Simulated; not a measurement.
# Simulated STM of Rh(110)-(1x2)-H, top site, part 2 of 3

Aim: Tersoff-Hamann images and vacuum spectra of Rh(110)-(1x2)-H, top site.

Plane-wave DFT, PBEsol, built-in PAW (the session's first sound run).

So far, work function, upper face (eV): step 2 (relaxing the slab) 5.30.

## Step 3: Images and spectra

This step: plane-wave DFT, PBEsol, built-in PAW; Tersoff-Hamann images.

In the Tersoff-Hamann model the current follows the density of the states between the Fermi level and the bias, at the tip's place. That density is a faint tail, so the mesh is dense, empty bands are added and converged tightly, and narrow windows give the spectrum.

File input.yaml:

```yaml
crystal:
  lattice:
    - [7.6, 0.0, 0.0]
    - [0.0, 2.6870057685, 0.0]
    - [0.0, 0.0, 24.1382722887]
  atoms:
    - { symbol: Rh, position: [0.0, 0.0, 0.3521378787] }
    - { symbol: Rh, position: [0.5, 0.0, 0.3521378787] }
    - { symbol: Rh, position: [0.25, 0.5, 0.4077964971] }
    - { symbol: Rh, position: [0.75, 0.5, 0.4077964971] }
    - { symbol: Rh, position: [0.0, 0.0, 0.4588757428] }
    - { symbol: Rh, position: [0.5, 0.0, 0.4606689469] }
    - { symbol: Rh, position: [0.2436572436, 0.5, 0.5202398217] }
    - { symbol: Rh, position: [0.7563427564, 0.5, 0.5202398217] }
    - { symbol: Rh, position: [0.0, 0.0, 0.5718765194] }
    - { symbol: Rh, position: [0.5, 0.0, 0.5662152326] }
    - { symbol: H, position: [0.0, 0.0, 0.636997578] }
kpoints:
  mp_grid: { grid: [8, 22, 1] }
hamiltonian:
  xc: pbesol
scf:
  occupations: { method: fermi_dirac, width: 0.05 }
  convergence: { dr2_threshold: 1.0e-09 }
  n_extra_bands: 23
efield:
  axis: 3
  dipole_correction: true
  ramp_position: 0.97
  ramp_width: 0.06
output:
  band_densities:
    - { e_range: [-0.1, 0] }
    - { e_range: [-0.5, 0] }
    - { e_range: [-1.0, 0] }
    - { e_range: [0, 0.1] }
    - { e_range: [0, 0.5] }
    - { e_range: [0, 1.0] }
    - { e_range: [-2.0, -1.8] }
    - { e_range: [-1.8, -1.6] }
    - { e_range: [-1.6, -1.4] }
    - { e_range: [-1.4, -1.2] }
    - { e_range: [-1.2, -1.0] }
    - { e_range: [-1.0, -0.8] }
    - { e_range: [-0.8, -0.6] }
    - { e_range: [-0.6, -0.4] }
    - { e_range: [-0.4, -0.2] }
    - { e_range: [-0.2, 0.0] }
    - { e_range: [0.0, 0.2] }
    - { e_range: [0.2, 0.4] }
    - { e_range: [0.4, 0.6] }
    - { e_range: [0.6, 0.8] }
    - { e_range: [0.8, 1.0] }
    - { e_range: [1.0, 1.2] }
    - { e_range: [1.2, 1.4] }
    - { e_range: [1.4, 1.6] }
    - { e_range: [1.6, 1.8] }
    - { e_range: [1.8, 2.0] }
  band_residual_tolerance: 0.0001
  dos: { projected: true, e_range: [-5, 4] }
  write_potential: true
  write_density: true
  volumetric_format: npy
basis:
  ecutwfc: "600 eV"
```

Command:

```bash
$ dft run input.yaml --threads 4 --pin off --max-ram 6144MiB --backend cpu --events-out ev --progress --plain --runs-dir out
```

Numbers of over 12 decimals in the logs are rounded to 6 here.

The log of the run:

```text
[...]
Crystal: 11 atoms, lattice volume = 492.934 Å³
Basis set: ecut = 600 eV, 16473 PW (Γ)
Bands: 109, of which v1, the nominal top of the filled ones, is band 86 counted from 1 (85 counted from 0)
Symmetry: 4 space group operations
[...]
k-points: 60 of 176
[...]
SCF iter   1: F=—  HF=-63395.825638 eV  |F-HF|=—  |Δ(HF+E_count)|=         —  Δρ=1.25e-2  dr2=3.24e0  ethr=1.77e-3  p=-0.041 e·Å  D=-1.52e-2 V/Å  ΔV_dip=0.37 eV  dr2_dipole=7.94e-1  V_vac-E_F(+/−)=4.94/4.57 eV  ⟨swp⟩=8.5  Hψ=30232  notcnv=0  defer=243
[...]
SCF iter  14: F=-63395.735227 eV  HF=-63395.735227 eV  |F-HF|=4.95e-10  |Δ(HF+E_count)|=   8.79e-9  Δρ=1.44e-7  dr2=2.45e-10  ethr=1.00e-12  p=-0.067 e·Å  D=-2.46e-2 V/Å  ΔV_dip=0.59 eV  dr2_dipole=3.00e-12  V_vac-E_F(+/−)=5.31/4.71 eV  ⟨swp⟩=22.4  Hψ=26953  notcnv=0
SCF 1 converged in 14 iterations: F = -63395.735227 eV  dr2 = 2.45e-10
[...]
NSCF: frozen V_eff on 4 k-points
efield: sawtooth ramp at fractional position 0.9700 (kept from the solve that this one continues, or follows in the run), width 0.0600; the density the first Hamiltonian is built on has a dipole p = -0.067 e·Å; the dipole correction subtracts the counter field D = -2.46e-2 V/Å, which shifts the + side's vacuum level by +0.59 eV against the − side's; the planar-averaged density in the ramp window peaks in size at 4.0e-6 e/Å³
[...]
SCF converged after 14 iterations
Free energy (F): -63395.735227 eV
[...]
Internal energy: -63395.563540 eV  (E = F + TS)
E sigma→0 (E₀):  -63395.649384 eV
Entropy (-TS):   -0.171687 eV (-15.608 meV/atom)
Fermi energy:    2.595474 eV
Dipole field:    D = -0.024607 V/Å  (p = -0.067032 e·Å, saw-weighted, corrected)
Work function:   Φ+ = 5.3082 eV   Φ− = 4.7142 eV
[...]
--- Band table (eV; the first three rows and the last of 60) ---
  k-point 0: bands = [... 82 lower, 2.1390, 2.3474, 2.4564, 2.5803, 2.6518, 2.8644, 2.9504, 2.9664, ... 19 higher]
  k-point 1: bands = [... 82 lower, 2.1413, 2.2883, 2.4968, 2.5306, 2.5811, 2.7617, 2.8226, 2.8585, ... 19 higher]
  k-point 2: bands = [... 82 lower, 2.1221, 2.1470, 2.2465, 2.3768, 2.4526, 2.5992, 2.7235, 2.8251, ... 19 higher]
  k-point 59: bands = [... 82 lower, 2.6078, 2.7954, 3.0620, 3.3191, 3.3421, 3.3818, 3.3988, 3.4519, ... 19 higher]
--- Band densities, each state counted as filled ---
  window                                       electrons  max residual (eV)  cut levels
  e_range: [-0.1, 0]                            2.284091             5.1e-6           0
  e_range: [-0.5, 0]                            9.147727             5.1e-6           0
  e_range: [-1, 0]                             17.181818             5.1e-6           0
  e_range: [0, 0.1]                             2.170455             1.9e-5           0
  e_range: [0, 0.5]                             8.147727             4.6e-5           0
  e_range: [0, 1]                              15.363636             4.6e-5           0
  e_range: [-2, -1.8]                           2.772727             2.8e-6           0
  e_range: [-1.8, -1.6]                         2.363636             2.7e-6           0
  e_range: [-1.6, -1.4]                         3.045455             2.8e-6           0
  e_range: [-1.4, -1.2]                         3.534091             2.8e-6           0
  e_range: [-1.2, -1]                           3.079545             2.8e-6           0
  e_range: [-1, -0.8]                           3.534091             2.6e-6           0
  e_range: [-0.8, -0.6]                         2.931818             2.5e-6           0
  e_range: [-0.6, -0.4]                         3.090909             2.7e-6           0
  e_range: [-0.4, -0.2]                         3.170455             2.7e-6           0
  e_range: [-0.2, 0]                            4.454545             5.1e-6           0
  e_range: [0, 0.2]                             3.318182             3.5e-5           0
  e_range: [0.2, 0.4]                           3.534091             3.2e-5           0
  e_range: [0.4, 0.6]                           3.306818             4.6e-5           0
  e_range: [0.6, 0.8]                           3.886364             3.2e-5           0
  e_range: [0.8, 1]                             1.318182             3.4e-5           0
  e_range: [1, 1.2]                             0.534091             3.5e-5           0
  e_range: [1.2, 1.4]                           0.602273             3.0e-5           0
  e_range: [1.4, 1.6]                           0.568182             2.9e-5           0
  e_range: [1.6, 1.8]                           0.602273             2.5e-5           0
  e_range: [1.8, 2]                             0.647727             4.0e-5           0
```

The job ended after 4.7 min (4 threads of Arm Neoverse V2, shared host; peak memory 5.7 GiB).

This step gave:

| Quantity | Value |
| --- | --- |
| energy at zero smearing | -63395.6494 eV |
| work function, upper face | 5.308 eV |
| work function, lower face | 4.714 eV |
| dipole along the normal | -0.06703 e·Å |
| decay constant at -0.1 V | 1.389 Å⁻¹ |
| decay constant at -0.5 V | 1.341 Å⁻¹ |
| decay constant at -1 V | 1.356 Å⁻¹ |
| decay constant at +0.1 V | 1.275 Å⁻¹ |
| decay constant at +0.5 V | 1.206 Å⁻¹ |
| decay constant at +1 V | 1.197 Å⁻¹ |
| step between the vacuum levels | 0.5940 eV |

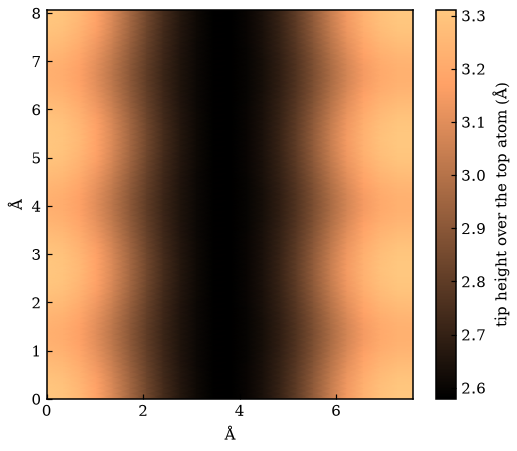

Tip height over the top atom over a1 and a2. Constant current at the density 8.000e-07 e/Å^3, sample bias +0.1 V. The cell is repeated, with its origin at the lower left corner.

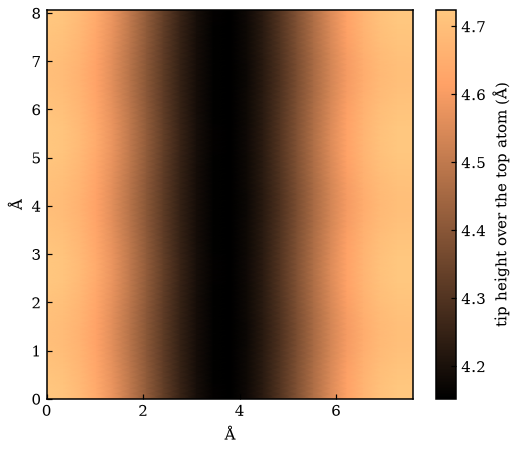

Tip height over the top atom over a1 and a2. Constant current at the density 1.723e-08 e/Å^3, sample bias +0.1 V. The cell is repeated, with its origin at the lower left corner.

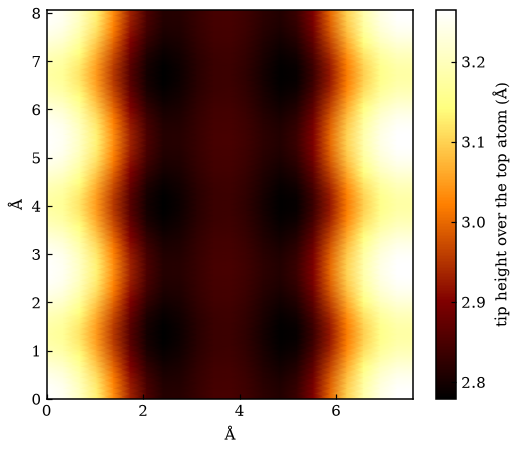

Tip height over the top atom over a1 and a2. Constant current at the density 3.282e-06 e/Å^3, sample bias -1 V. The cell is repeated, with its origin at the lower left corner.

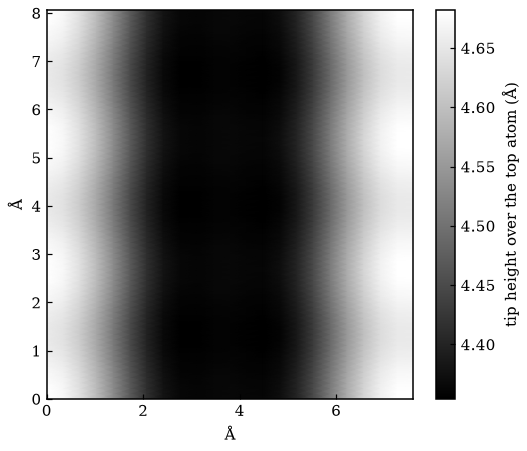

Tip height over the top atom over a1 and a2. Constant current at the density 5.565e-08 e/Å^3, sample bias -1 V. The cell is repeated, with its origin at the lower left corner.

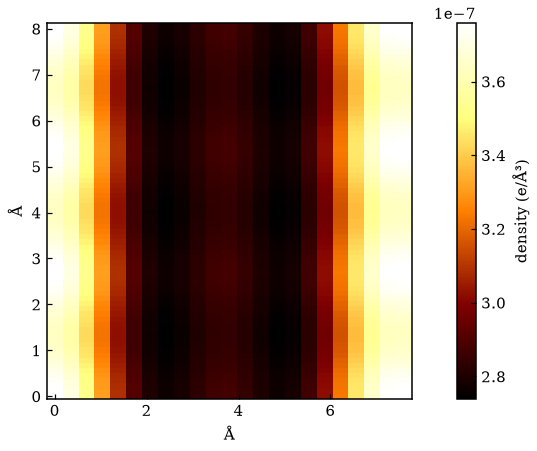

Density over a1 and a2. Constant height 4.5 Å over the top atom, sample bias +1 V. The cell is repeated, with its origin at the lower left corner.

Local density of states 4 A over the top atom against energy, zero at the Fermi level; values in e/(Å³ eV):

| energy (eV) | mean over the cell | over H (atom 11) | over Rh (atom 9) |
| --- | --- | --- | --- |
| -1.90 | 2.1e-7 | 4.4e-7 | 4.4e-7 |
| -1.70 | 1.3e-7 | 2.3e-7 | 2.3e-7 |
| -1.50 | 9.7e-8 | 2.1e-7 | 2.1e-7 |
| -1.30 | 1.5e-7 | 3.4e-7 | 3.4e-7 |
| -1.10 | 9.0e-8 | 1.6e-7 | 1.6e-7 |
| -0.90 | 1.4e-7 | 2.0e-7 | 2.0e-7 |
| -0.70 | 1.8e-7 | 3.3e-7 | 3.3e-7 |
| -0.50 | 2.3e-7 | 3.5e-7 | 3.5e-7 |
| -0.30 | 2.0e-7 | 4.4e-7 | 4.4e-7 |
| -0.10 | 3.3e-7 | 6.0e-7 | 6.0e-7 |
| -0.05 | 2.7e-7 | 5.1e-7 | 5.1e-7 |
| 0.05 | 6.1e-7 | 1.2e-6 | 1.2e-6 |
| 0.10 | 5.2e-7 | 9.6e-7 | 9.6e-7 |
| 0.30 | 7.0e-7 | 1.1e-6 | 1.1e-6 |
| 0.50 | 1.4e-6 | 1.6e-6 | 1.6e-6 |
| 0.70 | 1.6e-6 | 1.9e-6 | 1.9e-6 |
| 0.90 | 8.1e-7 | 1.0e-6 | 1.0e-6 |
| 1.10 | 1.1e-6 | 1.4e-6 | 1.4e-6 |
| 1.30 | 8.8e-7 | 1.7e-6 | 1.7e-6 |
| 1.50 | 1.1e-6 | 1.8e-6 | 1.8e-6 |
| 1.70 | 1.9e-6 | 4.9e-6 | 4.9e-6 |
| 1.90 | 4.6e-6 | 1.0e-5 | 1.0e-5 |

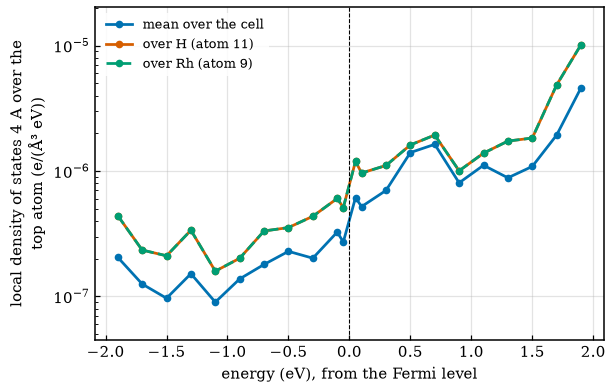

Local density of states 4 A over the top atom, plotted against energy.

States from -0.5 to 0 eV. The planar mean of the window's density by height over the top atom:

| height over the top atom (Å) | planar mean of the window's density (e/Å³) |
| --- | --- |
| 1.50 | 1.1e-4 |
| 1.75 | 5.6e-5 |
| 2.00 | 2.9e-5 |
| 2.25 | 1.4e-5 |
| 2.50 | 7.3e-6 |
| 2.75 | 3.7e-6 |
| 3.00 | 1.9e-6 |
| 3.25 | 9.6e-7 |
| 3.50 | 4.9e-7 |
| 3.75 | 2.5e-7 |
| 4.00 | 1.3e-7 |
| 4.25 | 6.5e-8 |
| 4.50 | 3.3e-8 |
| 4.75 | 1.7e-8 |
| 5.00 | 8.9e-9 |
| 5.25 | 4.6e-9 |
| 5.50 | 2.4e-9 |
| 5.75 | 1.2e-9 |
| 6.00 | 6.6e-10 |
| 6.25 | 3.5e-10 |
| 6.50 | 1.9e-10 |
| 6.75 | 1.1e-10 |
| 7.00 | 6.5e-11 |

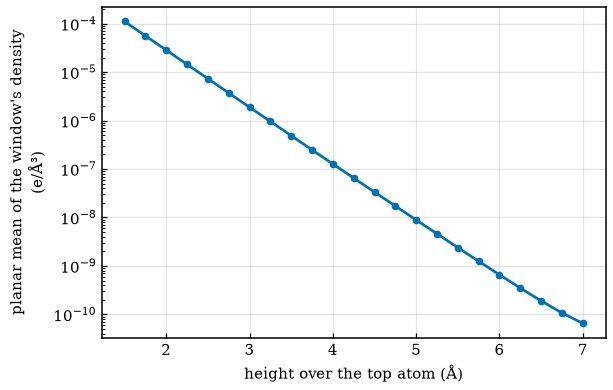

Planar mean of the window's density against height over the top atom.

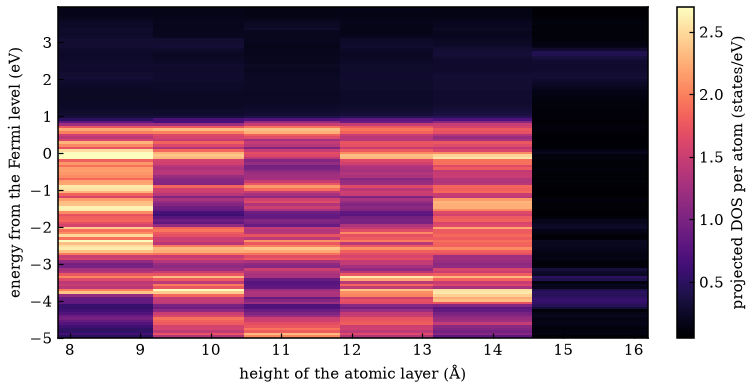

Projected DOS per atom over height of the atomic layer and energy from the Fermi level. Layers: Rh2 Rh2 Rh2 Rh2 Rh2 H from below.

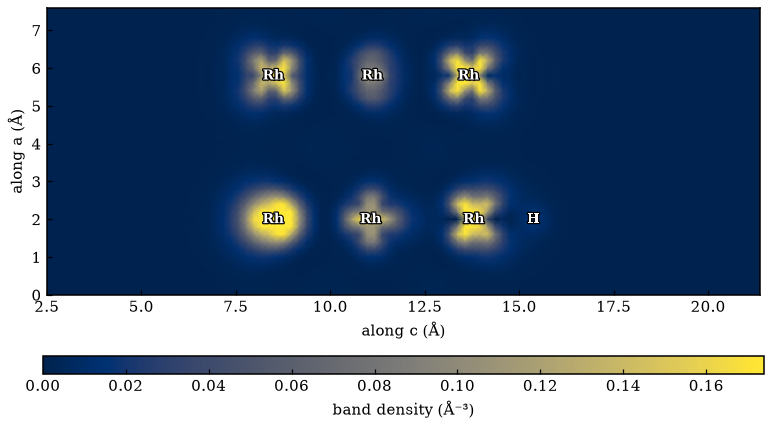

Band density in the ca plane at fractional y = 0.000, with atoms of Rh and H within 0.2 Å of it. The map starts off the cell's origin, so that atoms lie inside it. The far vacuum is left out of the map.

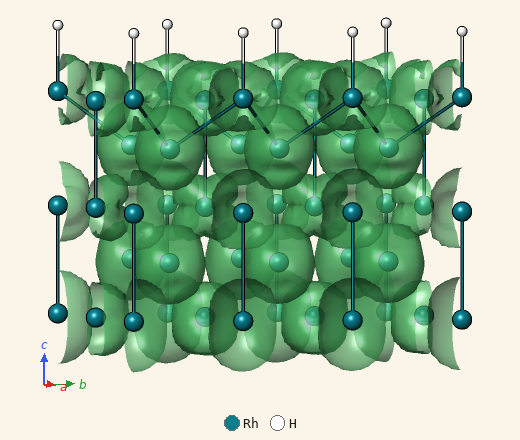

Surface of band density = 0.021 Å⁻³, which holds about 70 % of the integral of its size. 1×3×1 cells are drawn.

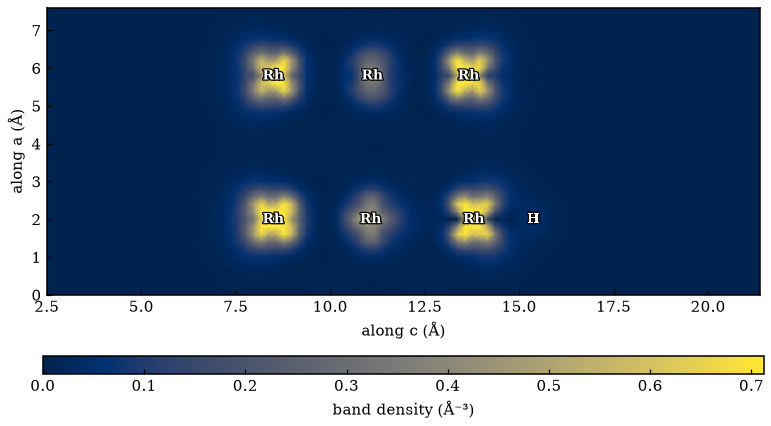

Band density in the ca plane at fractional y = 0.000, with atoms of Rh and H within 0.2 Å of it. The map starts off the cell's origin, so that atoms lie inside it. The far vacuum is left out of the map.

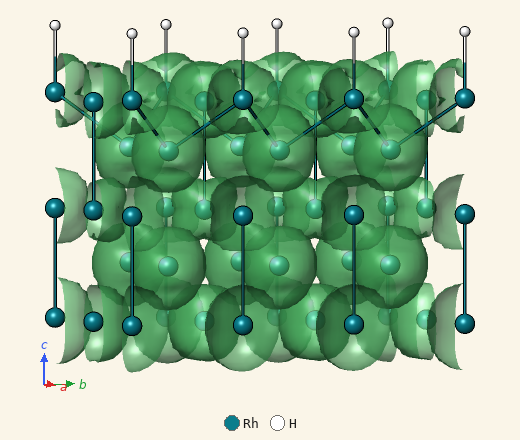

Surface of band density = 0.078 Å⁻³, which holds about 70 % of the integral of its size. 1×3×1 cells are drawn.

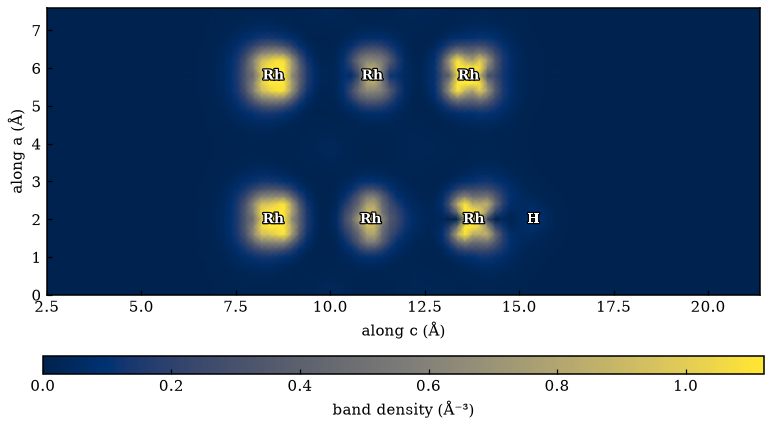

Band density in the ca plane at fractional y = 0.000, with atoms of Rh and H within 0.2 Å of it. The map starts off the cell's origin, so that atoms lie inside it. The far vacuum is left out of the map.

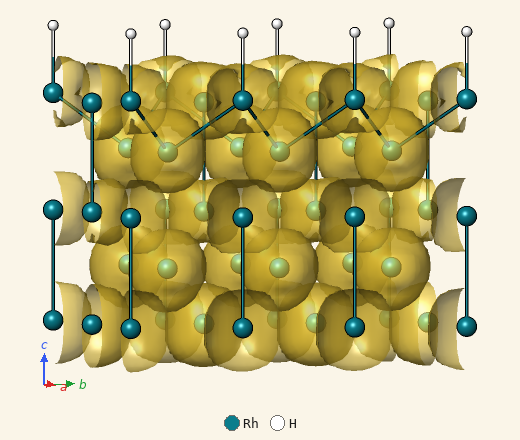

Surface of band density = 0.14 Å⁻³, which holds about 70 % of the integral of its size. 1×3×1 cells are drawn.

By hand: a state at energy E under a flat barrier decays with κ = 0.512 √(barrier in eV) Å⁻¹. For the window at +0.1 V the mean barrier is 5.31 − (+0.05) = 5.26 eV, so κ = 1.17 Å⁻¹ for states at the zone centre; the fit gives 1.28 Å⁻¹. It is larger, as for states with momentum along the surface, which decay faster.

Over the biases and setpoints the corrugation runs from 0.13 to 0.73 Å.

[end of part 2 of 3]

[Logs are printed without paths, hosts, clocks, repeated set-up lines and the standing remarks that a program may print on its own settings, such as how far it seeks lower states.]

[Hosts, paths, dates, database ids (printed as entryN), source tags and the programs' standing remarks are cut or masked in the printed files.]
